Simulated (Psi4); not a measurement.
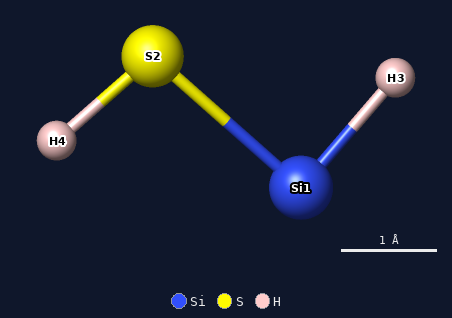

Fig. 1: The input geometry (ball-and-stick view, seen on its broad side; atoms are numbered from 1 in the order of the input). Bond lengths as drawn: H–S 1.35 Å, H–Si 1.52 Å and S–Si 2.12 Å.

# Single-point calculation of SiH₂S

SiH₂S, SMILES [SiH]S, computed with FNO-MP3/6-311+G*, RHF (Psi4 1.11).

The geometry comes from this level: PBE0-D4/def2-TZVP.

Input file (input.json):
```
{
 "schema_name": "qcschema_input",
 "schema_version": 1,
 "molecule": {
  "schema_name": "qcschema_molecule",
  "schema_version": 2,
  "symbols": ["Si", "S", "H", "H"],
  "geometry": [-0.49662003, -2.03032175, 0.30443488, 0.35999283, 1.81186941, -0.39041742, 1.92279633, -2.25028587, 1.85457722, -1.68128933, 2.35459875, -1.80695612],
  "molecular_charge": 0,
  "molecular_multiplicity": 1
 },
 "driver": "energy",
 "model": {
  "method": "fno-mp3",
  "basis": "6-311+G*"
 },
 "keywords": {
  "reference": "rhf",
  "freeze_core": true,
  "diis_max_vecs": 8,
  "df_basis_mp2": "def2-svp-ri",
  "mp_type": "conv"
 }
}
```

Launch command:
```bash
psi4 --qcschema input.json -n 1 --memory 1600MB
```

The program's output:
```
Psi4 1.11 release

   => Loading Basis Set <=

    Name: 6-311+G*
    Role: ORBITAL
    Keyword: BASIS

         ---------------------------------------------------------
                                   SCF
                              RHF Reference
                        1 Threads,   1525 MiB Core
         ---------------------------------------------------------

  ==> Geometry <==

    Molecular point group: c1
    Full point group: C1

    Geometry (in Bohr), charge = 0, multiplicity = 1:

       Center              X                  Y                   Z               Mass
    ------------   -----------------  -----------------  -----------------  -----------------
         SI          -0.462071477095    -2.050207030877     0.367653306502    27.976926534650
         S            0.394541382905     1.791984129123    -0.327198993498    31.972071174400
         H            1.957344882905    -2.270171150877     1.917795646502     1.007825032230
         H           -1.646740777095     2.334713469123    -1.743737693498     1.007825032230

  Running in c1 symmetry.

  Rotational constants: A =      4.24172  B =      0.24247  C =      0.22936 [cm^-1]
  Rotational constants: A = 127163.57563  B =   7268.94549  C =   6875.90435 [MHz]
  Nuclear repulsion =   73.393077891670799

  Charge       = 0
  Multiplicity = 1
  Electrons    = 32
  Nalpha       = 16
  Nbeta        = 16

  ==> Algorithm <==

  SCF Algorithm Type is PK.
  DIIS enabled.
  MOM disabled.
  Fractional occupation disabled.
  Guess Type is SAD.
  Energy threshold   = 1.00e-08
  Density threshold  = 1.00e-08
  Integral threshold = 1.00e-12

  ==> Primary Basis <==

  Basis Set: 6-311+G*
    Blend: 6-311+G*
    Number of shells: 34
    Number of basis functions: 66
    Number of Cartesian functions: 68
    Spherical Harmonics?: true
    Max angular momentum: 2

  ==> Integral Setup <==

  Using in-core PK algorithm.
   Calculation information:
      Number of atoms:                   4
      Number of AO shells:              34
      Number of primitives:             60
      Number of atomic orbitals:        68
      Number of basis functions:        66

      Integral cutoff                 1.00e-12
      Number of threads:                 1

  Performing in-core PK
  Using 4890732 doubles for integral storage.
  We computed 159240 shell quartets total.
  Whereas there are 177310 unique shell quartets.

  ==> DiskJK: Disk-Based J/K Matrices <==

    J tasked:                  Yes
    K tasked:                  Yes
    wK tasked:                  No
    Memory [MiB]:             1144
    Schwarz Cutoff:          1E-12

  Minimum eigenvalue in the overlap matrix is 2.1867108738E-03.
  Reciprocal condition number of the overlap matrix is 3.8102605327E-04.
    Using symmetric orthogonalization.

  ==> Pre-Iterations <==

  SCF Guess: Superposition of Atomic Densities via on-the-fly atomic UHF (no occupation information).

   -------------------------
    Irrep   Nso     Nmo
   -------------------------
     A         66      66
   -------------------------
    Total      66      66
   -------------------------

  ==> Iterations <==

                        Total Energy        Delta E     RMS |[F,P]|

   @RHF iter SAD:  -687.09434946905731   -6.87094e+02   0.00000e+00
   @RHF iter   1:  -687.57879021029544   -4.84441e-01   4.34042e-03 ADIIS/DIIS
   @RHF iter   2:  -687.60752127124920   -2.87311e-02   1.35501e-03 ADIIS/DIIS
   @RHF iter   3:  -687.61042015647843   -2.89889e-03   2.89570e-04 ADIIS/DIIS
   @RHF iter   4:  -687.61094536207929   -5.25206e-04   9.27775e-05 DIIS
   @RHF iter   5:  -687.61099726481427   -5.19027e-05   2.95492e-05 DIIS
   @RHF iter   6:  -687.61100685846577   -9.59365e-06   1.00135e-05 DIIS
   @RHF iter   7:  -687.61100818909085   -1.33063e-06   2.56920e-06 DIIS
   @RHF iter   8:  -687.61100826846609   -7.93752e-08   6.34684e-07 DIIS
   @RHF iter   9:  -687.61100827278597   -4.31987e-09   1.26115e-07 DIIS
   @RHF iter  10:  -687.61100827291045   -1.24487e-10   2.63329e-08 DIIS
   @RHF iter  11:  -687.61100827291398   -3.52429e-12   6.92472e-09 DIIS
  Energy and wave function converged.

  ==> Post-Iterations <==

    Orbital Energies [Eh]
    ---------------------

    Doubly Occupied:

       1A    -91.967404     2A    -68.818092     3A     -8.971574
       4A     -6.653579     5A     -6.652297     6A     -6.651161
       7A     -6.161791     8A     -4.264342     9A     -4.264257
      10A     -4.263071    11A     -0.986205    12A     -0.671223
      13A     -0.532945    14A     -0.463539    15A     -0.402377
      16A     -0.343675

    Virtual:

      17A      0.011165    18A      0.054499    19A      0.068465
      20A      0.082014    21A      0.092701    22A      0.104188
      23A      0.117714    24A      0.125102    25A      0.153468
      26A      0.156901    27A      0.191434    28A      0.220554
      29A      0.350072    30A      0.374407    31A      0.391585
      32A      0.426948    33A      0.449704    34A      0.463040
      35A      0.512427    36A      0.554664    37A      0.583255
      38A      0.743386    39A      0.762965    40A      0.791182
      41A      0.883451    42A      0.889990    43A      0.998275
      44A      1.021229    45A      1.134072    46A      1.135996
      47A      1.253512    48A      1.393993    49A      1.455642
      50A      1.490308    51A      1.557371    52A      1.974060
      53A      1.999881    54A      2.104589    55A      2.712792
      56A      2.780091    57A      5.830317    58A      8.365080
      59A     12.149572    60A     12.167782    61A     12.201392
      62A     18.382276    63A     18.415860    64A     18.461982
      65A    143.583363    66A    192.221906

    Final Occupation by Irrep:
              A
    DOCC [    16 ]
    NA   [    16 ]
    NB   [    16 ]

  @RHF Final Energy:  -687.61100827291398

   => Energetics <=

    Nuclear Repulsion Energy =             73.3930778916707993
    One-Electron Energy =               -1097.8731096970891485
    Two-Electron Energy =                 336.8690235325042863
    Total Energy =                       -687.6110082729139776

Computation Completed

Properties will be evaluated at   0.000000,   0.000000,   0.000000 [a0]

Properties computed using the SCF density matrix

 Multipole Moments:

 ------------------------------------------------------------------------------------
     Multipole            Electronic (a.u.)      Nuclear  (a.u.)        Total (a.u.)
 ------------------------------------------------------------------------------------

 L = 1.  Multiply by 2.5417464519 to convert [e a0] to [Debye]
 Dipole X            :         -0.4508840            0.1542656           -0.2966185
 Dipole Y            :         -0.2113680            0.0333900           -0.1779781
 Dipole Z            :         -0.2106642            0.0860203           -0.1246438
 Magnitude           :                                                    0.3676885

 ------------------------------------------------------------------------------------

	total time  =          1 seconds =       0.02 minutes
 MINTS: Wrapper to libmints.

   Calculation information:
      Number of threads:                 1
      Number of atoms:                   4
      Number of AO shells:              34
      Number of SO shells:              34
      Number of primitives:             60
      Number of atomic orbitals:        68
      Number of basis functions:        66

      Number of irreps:                  1
      Integral cutoff                 1.00e-12
      Number of functions per irrep: [  66 ]

 OEINTS: Overlap, kinetic, potential, dipole, and quadrupole integrals
         stored in file 35.

      Computing two-electron integrals...done
      Computed 2078284 non-zero two-electron integrals.
        Stored in file 33.

        *******************************************************
        *                                                     *
        *               Frozen Natural Orbitals               *
        *                                                     *
        *******************************************************

        ==> Transform (OV|OV) integrals <==

	Presorting SO-basis two-electron integrals.
	Sorting File: SO Ints (nn|nn) nbuckets = 1
	Constructing frozen core operators
	Starting first half-transformation.
	Sorting half-transformed integrals.
	First half integral transformation complete.
	Starting second half-transformation.
	Two-electron integral transformation complete.

        ==> Build MP2 amplitudes, OPDM, and NOs <==

        OS MP2 correlation energy:            -0.156370900543
        SS MP2 correlation energy:            -0.042167384581
        MP2 correlation energy:               -0.198538285124
      * MP2 total energy:                   -687.809546558038

        Cutoff for significant NO occupancy: 1.000e-06

        No. virtuals per irrep (original):  [  50 ]
        No. virtuals per irrep (truncated): [  48 ]

        Retaining 48 of 50 virtual orbitals.

	total time  =          0 seconds =       0.00 minutes

        ==> Transform all two-electron integrals <==

	Presorting SO-basis two-electron integrals.
	Sorting File: SO Ints (nn|nn) nbuckets = 1
	Constructing frozen core operators
	Starting first half-transformation.
	Sorting half-transformed integrals.
	First half integral transformation complete.
	Starting second half-transformation.
	Two-electron integral transformation complete.

	total time  =          0 seconds =       0.00 minutes

        **********************************************************
        *                                                        *
        *                   CCSD Integral Sort                   *
        *                                                        *
        **********************************************************

        CC integral sort will use                     63.31 mb

        Number of (ab|cd) temporary files:                2
        Number of (ab|ci) temporary files:                3
        Starting temporary file number:                 270

        Initial sort........done.

        Sort (IJ|KL)........done.
        Sort (IJ|KA) 1/2....done.
        Sort (IJ|KA) 2/2....done.
        Sort (IA|JB)........done.
        Sort (IJ|AB)........done.
        Sort (IA|BC) 1/3....done.
        Sort (IA|BC) 2/3....done.
        Sort (IA|BC) 3/3....done.
        Sort (AB|CD) 1/2....done.
        Sort (AB|CD) 2/2....done.

	total time  =          1 seconds =       0.02 minutes

        *****************************************************
        *                                                   *
        *                        MP3                        *
        *                                                   *
        *****************************************************

  ==> Input parameters <==

        Freeze core orbitals?                 yes
        Use frozen natural orbitals?          yes
        r_convergence:                  1.000e-07
        e_convergence:                  1.000e-06
        Number of DIIS vectors:                 8
        Number of frozen core orbitals:        10
        Number of active occupied orbitals:     6
        Number of active virtual orbitals:     48
        Number of frozen virtual orbitals:      2

  ==> Memory <==

        available memory =                           1525.88 mb
        minimum memory requirements for QCISD =         1.94 mb
        (T) algorithm:                                  1.36 mb (low-memory)
        memory requirements for QCISD(T) =              1.36 mb

  ==> Define tiling <==

        v(ab,cd) diagrams will be evaluated in   1 blocks.
        v(ab,ci) diagrams will be evaluated in   1 blocks over ov2.
        v(ab,ci) diagrams will be evaluated in   1 blocks over ov.

  Allocate cpu memory (    12.49 mb).....done.
  Initialize cpu memory..................done.

  ==>   MP3   <==

        1st-order doubles amplitudes...............done.
        MP2 energy.................................done.
        MP3 energy.................................done.

        OS MP2 FNO correction:               -0.000004239363
        SS MP2 FNO correction:               -0.000001526675
        MP2 FNO correction:                  -0.000005766037

        OS MP2 correlation energy:            -0.156370900543
        SS MP2 correlation energy:            -0.042167384581
        MP2 correlation energy:               -0.198538285124
      * MP2 total energy:                   -687.809546558038

        OS MP2.5 correlation energy:          -0.169375503796
        SS MP2.5 correlation energy:          -0.042512314451
        MP2.5 correlation energy:             -0.211887818246
      * MP2.5 total energy:                 -687.822896091160

        OS MP3 correlation energy:            -0.182380107048
        SS MP3 correlation energy:            -0.042857244321
        MP3 correlation energy:               -0.225237351368
      * MP3 total energy:                   -687.836245624282

	total time  =          0 seconds =       0.00 minutes

        ==> Resort (ov|vv) integrals for low-memory (T) computation <==

	total time  =          0 seconds =       0.00 minutes

    Psi4 run time: 0:00:02.21
```

File result.json:
```
{
 "driver": "energy",
 "model": {
  "method": "fno-mp3",
  "basis": "6-311+G*"
 },
 "success": true,
 "return_result": -687.8362456242822,
 "properties": {
  "calcinfo_nbasis": 66,
  "calcinfo_nmo": 66,
  "calcinfo_nalpha": 16,
  "calcinfo_nbeta": 16,
  "calcinfo_natom": 4,
  "nuclear_repulsion_energy": 73.3930778916708,
  "return_energy": -687.8362456242822,
  "scf_one_electron_energy": -1097.8731096970891,
  "scf_two_electron_energy": 336.8690235325043,
  "scf_dipole_moment": [-0.2966184743695294, -0.1779780806116975, -0.12464384712487542],
  "scf_total_energy": -687.611008272914,
  "scf_iterations": 11,
  "mp2_same_spin_correlation_energy": -0.04216738458067817,
  "mp2_opposite_spin_correlation_energy": -0.15637090054337843,
  "mp2_singles_energy": 0.0,
  "mp2_doubles_energy": -0.1985382851240566,
  "mp2_correlation_energy": -0.1985382851240566,
  "mp2_total_energy": -687.809546558038
 }
}
```

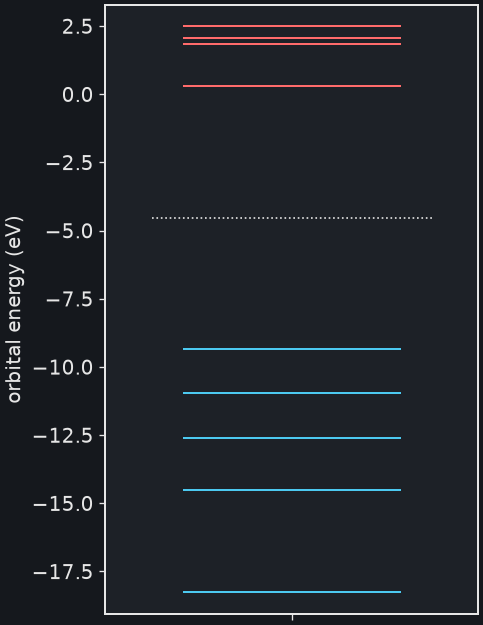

Fig. 2: Orbital energies near the frontier (SCF reference); the dotted line parts filled from empty levels, and levels within 0.02 eV of each other stand side by side. Highest filled −9.35 eV, lowest empty 0.30 eV, 9.65 eV apart.

Results in brief:

| quantity | value |
| --- | --- |
| outcome | converged |
| total energy | −687.836246 hartree |
| SCF energy | −687.611008 hartree |
| MP2 energy | −687.809547 hartree |
| correlation energy | −0.225237 hartree |
| basis functions | 66 |
| HOMO of the SCF reference | −9.35 eV |
| LUMO of the SCF reference | 0.30 eV |
| hardware | 1 thread of Intel Xeon (Sapphire Rapids), 16 GiB of memory available, shared host |
| wall time | 3.3 s |
| peak memory | 0.31 GiB |

Notes:

Settings chosen away from the usual ones: diis_max_vecs set to 8; df_basis_mp2 set to def2-svp-ri.
